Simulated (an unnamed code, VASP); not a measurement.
# Te2W (WTe2 monolayer): VASP beside the unnamed code, part 2 of 2

Wanted: the spread between two codes on one cell, functional and k mesh.

VASP 6.6.1 and the unnamed code.

So far: The starting structure; VASP: band structure, PBE; the unnamed code: band structure, PBE.

### 4. Comparison

Known differences besides the PAW data sets themselves: the data sets hold 46 valence electrons in the unnamed code (default PAW (the set named soft_2) files) and 26 in VASP; the cutoff is 420 eV in the unnamed code and 340 eV in VASP. Total energies have different zeros and are not compared.

Compared:

| quantity | unnamed code | VASP | difference |
| --- | --- | --- | --- |
| gap over the path points (eV) | 1.076 | 1.073 | +0.004 |

Forces (eV/Å; atoms numbered as in POSCAR):

| atom | unnamed code x, y, z | VASP x, y, z |
| --- | --- | --- |
| W1 | 0.000, 0.000, 0.000 | 0.000, 0.000, 0.000 |
| Te2 | 0.000, 0.000, 0.081 | 0.000, 0.000, 0.066 |
| Te3 | 0.000, 0.000, -0.081 | 0.000, 0.000, -0.066 |

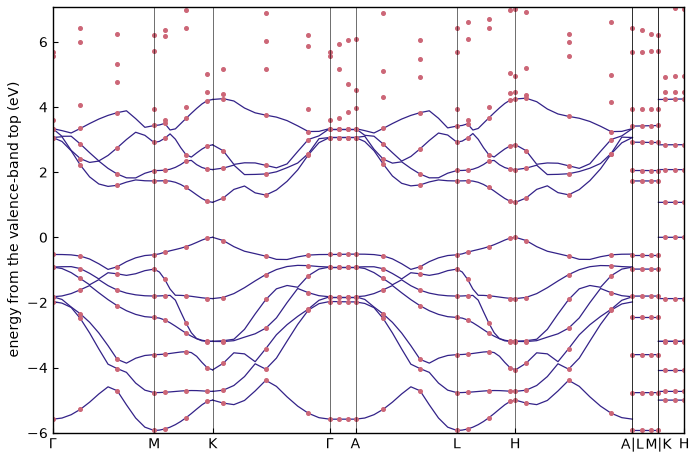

Bands from VASP (lines) and levels from the unnamed code (dots). Dots without a line are higher empty bands that the VASP plot leaves out.

Levels at points of the path, from each program's valence-band top (eV; 4 filled, then empty):

| k (reciprocal lattice) | unnamed code | VASP |
| --- | --- | --- |
| 0.000 0.000 0.000 | -1.82 -0.91 -0.91 -0.53 3.06 3.06 3.33 | -1.82 -0.91 -0.91 -0.53 3.06 3.06 3.34 |
| 0.136 0.000 0.000 | -1.61 -1.26 -0.96 -0.58 2.21 2.42 2.86 | -1.61 -1.27 -0.96 -0.58 2.21 2.41 2.86 |
| 0.318 0.000 0.000 | -2.10 -1.63 -1.12 -0.90 1.60 1.94 2.75 | -2.10 -1.62 -1.12 -0.90 1.60 1.94 2.75 |
| 0.500 0.000 0.000 | -2.46 -1.81 -0.98 -0.54 1.73 2.05 2.91 | -2.46 -1.80 -0.98 -0.54 1.73 2.05 2.91 |
| 0.470 0.061 0.000 | -2.54 -1.80 -1.29 -0.46 1.74 2.06 3.04 | -2.54 -1.79 -1.29 -0.46 1.74 2.06 3.04 |
| 0.409 0.182 0.000 | -2.94 -2.63 -1.80 -0.29 1.53 2.34 2.54 | -2.94 -2.63 -1.79 -0.29 1.53 2.34 2.54 |
| 0.348 0.303 0.000 | -3.20 -3.19 -1.89 -0.03 1.11 2.10 2.80 | -3.19 -3.19 -1.87 -0.03 1.11 2.09 2.80 |
| 0.303 0.303 0.000 | -3.21 -3.17 -1.86 -0.10 1.21 2.12 2.66 | -3.20 -3.17 -1.84 -0.10 1.21 2.12 2.65 |
| 0.182 0.182 0.000 | -2.79 -1.91 -1.15 -0.58 1.30 1.95 2.21 | -2.79 -1.91 -1.14 -0.58 1.29 1.94 2.21 |
| 0.061 0.061 0.000 | -1.70 -1.17 -0.87 -0.55 2.53 2.57 3.00 | -1.70 -1.18 -0.87 -0.55 2.53 2.57 3.00 |

The forces differ by 6.9 meV/Å r.m.s., which is 22.0 % of the r.m.s. force of 0.03 eV/Å (both taken over all components). Among the levels compared (up to four filled and three empty ones at each point), filled levels agree within 13 meV and empty ones within 5 meV.

### 5. VASP: single point, PBE

A single point gives forces, pressure and levels at one fixed geometry, so differences don't come from the geometry; what else differs is listed under the comparison. The cell compared in this pair holds 207.37 Å³, against 130.97 Å³ for the pair before.

INCAR reads:

```
SYSTEM = Te2W
PREC = Accurate
ENCUT = 340
EDIFF = 1E-08
NELM = 100
ISMEAR = 0
SIGMA = 0.01
LREAL = .FALSE.
ALGO = Normal
GGA = PE
NBANDS = 19
LASPH = .TRUE.
LORBIT = 11
LWAVE = .TRUE.
LCHARG = .FALSE.
KPAR = 8
```

POSCAR reads:

```
Te2W
1.0
    3.5500000000      0.0000000000      0.0000000000
   -1.7750000000      3.0743901834      0.0000000000
    0.0000000000      0.0000000000     19.0000000000
W Te
1 2
Direct
    0.3333333333      0.6666666667      0.5000000000
    0.6666666667      0.3333333333      0.5953396663
    0.6666666667      0.3333333333      0.4046603337
```

KPOINTS reads:

```
Automatic mesh
0
Gamma
9 9 1
0 0 0
```

PAW data sets: W_sv_GW and Te_GW (PBE family, release 64).

On the command line:

```bash
$ mpirun -np 8 vasp_std
```

Numbers of over 12 decimals in the logs are rounded to 6 here.

Output:

```text
[banner, memory and clock lines left out]
running    8 mpi-ranks, on    1 nodes
[...]
[... a notice as in an earlier step ...]

 LDA part: xc-table for (Slater+PW92), standard interpolation
 POSCAR, INCAR and KPOINTS ok, starting setup
[...]
entering main loop
       N       E                     dE             d eps       ncg     rms          rms(c)
DAV:   1     0.183378763437E+03    0.18338E+03   -0.10492E+04   640   0.773E+02
DAV:   2    -0.101109614785E+02   -0.19349E+03   -0.19098E+03   752   0.239E+02
DAV:   3    -0.230699712276E+02   -0.12959E+02   -0.12870E+02   676   0.649E+01
DAV:   4    -0.233323345951E+02   -0.26236E+00   -0.26086E+00   701   0.961E+00
[...]
DAV:  26    -0.215110451685E+02   -0.12822E-06   -0.43223E-09   463   0.285E-04    0.402E-04
DAV:  27    -0.215110451994E+02   -0.30922E-07   -0.12079E-09   363   0.174E-04    0.870E-05
DAV:  28    -0.215110452051E+02   -0.56698E-08   -0.19546E-10   327   0.961E-05
   1 F= -.21511045E+02 E0= -.21511045E+02  d E =-.687194E-48
 writing wavefunctions
```

OUTCAR, selected parts (step 5):

```text
  Total       -0.4341510     -0.4341510     -0.3770979      0.0000000      0.0000000      0.0000000
  in kB       -3.3543660     -3.3543660     -2.9135584      0.0000000      0.0000000      0.0000000
  external PRESSURE =      -3.2074301 kB  Pullay stress =       0.0000000 kB

 POSITION                                       TOTAL-FORCE (eV/Angst)
 -----------------------------------------------------------------------------------
     -0.00000      2.04959      9.50000        -0.000000      0.000000      0.000000
      1.77500      1.02480     11.31145         0.000000     -0.000000      0.065988
      1.77500      1.02480      7.68855         0.000000     -0.000000     -0.065988
 -----------------------------------------------------------------------------------
    total drift:                                0.000001     -0.000001     -0.000000

  FREE ENERGIE OF THE ION-ELECTRON SYSTEM (eV)
  ---------------------------------------------------
  free  energy   TOTEN  =       -21.5110452051 eV

  energy  without entropy=      -21.5110452051  energy(sigma->0) =      -21.51104521

[... 1 part as in an earlier step ...]

[... 2 further parts left out ...]
[key lines of the parts left out:]
E-fermi :   0.0740
```

### 6. The unnamed code: single point, PBE

The same cell, functional, mesh and smearing now go to the unnamed code, which takes its cutoff from its data sets.

input.yaml reads:

```yaml
crystal:
  lattice:
    - [3.55, 0.0, 0.0]
    - [-1.775, 3.0743901834, 0.0]
    - [0.0, 0.0, 19.0]
  atoms:
    - { symbol: W, position: [0.3333333333, 0.6666666667, 0.5] }
    - { symbol: Te, position: [0.6666666667, 0.3333333333, 0.5953396663] }
    - { symbol: Te, position: [0.6666666667, 0.3333333333, 0.4046603337] }
hamiltonian:
  xc: pbe
  pseudopotentials: { kind: paw }
kpoints:
  mp_grid: { grid: [9, 9, 1] }
scf:
  occupations: { method: gaussian, width: 0.01 }
  n_extra_bands: 4
output:
  forces: true
  eigenvalues: true
```

On the command line:

```bash
$ dft run input.yaml --threads 2 --pin off --max-ram 4608MiB --backend cpu --events-out ev --progress --plain --runs-dir out
```

Output:

```text
[...]
Crystal: 3 atoms, lattice volume = 207.368 Å³
Basis set: ecut = 420 eV, 4005 PW (Γ), exchange–correlation on 48×48×256 points (8 copies of the dense FFT grid, shifted against one another)
Bands: 27, of which v1, the nominal top of the filled ones, is band 23 counted from 1 (22 counted from 0)
Symmetry: 12 space group operations
[...]
k-points: 12 of 81 (time reversal used)
[...]
max |Σ_I F_I| component: 7.40e-17 eV/Å
--- Band table (eV; the first three rows and the last of 12) ---
  k-point 0: bands = [... 19 lower, -0.1628, 0.7493, 0.7493, 1.1368, 4.7199, 4.7199, 4.9905, 4.9905]
  k-point 1: bands = [... 19 lower, -0.0183, 0.5021, 0.7393, 1.1111, 4.1332, 4.1971, 4.6562, 4.9178]
  k-point 2: bands = [... 19 lower, -0.0165, 0.3632, 0.3707, 0.8653, 3.3229, 3.9808, 4.0235, 5.2710]
  k-point 11: bands = [... 19 lower, -1.5427, -1.5352, -0.2352, 1.6585, 2.7350, 3.7384, 4.4994, 5.8939]
[key lines of the parts left out:]
SCF converged after 7 iterations
Free energy (F): -24344.932737 eV
Fermi energy:    2.196738 eV
```

Elapsed: 5.1 s, on 2 threads of Arm Neoverse N1, shared host; peak memory 0.4 GiB.

### 7. Comparison

The two programs side by side:

| quantity | unnamed code | VASP | difference |
| --- | --- | --- | --- |
| gap on the k mesh (eV) | 1.076 | 1.073 | +0.004 |

Forces (eV/Å; atoms numbered as in POSCAR):

| atom | unnamed code x, y, z | VASP x, y, z |
| --- | --- | --- |
| W1 | 0.000, 0.000, 0.000 | 0.000, 0.000, 0.000 |
| Te2 | 0.000, 0.000, 0.081 | 0.000, 0.000, 0.066 |
| Te3 | 0.000, 0.000, -0.081 | 0.000, 0.000, -0.066 |

The forces differ by 7.0 meV/Å r.m.s., which is 22.4 % of the r.m.s. force of 0.03 eV/Å (both taken over all components).

### 8. Summary of results

```
difference in gap over the path points (band structure, PBE) : 0.0037 eV
r.m.s. force difference (band structure, PBE)                : 6.9 meV/Å
r.m.s. force difference (single point, PBE)                  : 7.0 meV/Å
```

In words: The r.m.s. force difference is 7.0 meV/Å (single point, PBE), within the 12 meV/Å picked in this series as the mark of a large difference. How closely two codes agree says nothing of how well the functional describes the real material.

[Lines on the potential files, build, host, timing and source positions are cut from VASP's logs without a mark.]

[Logs are printed without paths, hosts, clocks, repeated set-up lines and the standing remarks that a program may print on its own settings, such as how far it seeks lower states.]

[Hosts, paths, dates, database ids (printed as entryN), source tags and the programs' standing remarks are cut or masked in the printed files.]
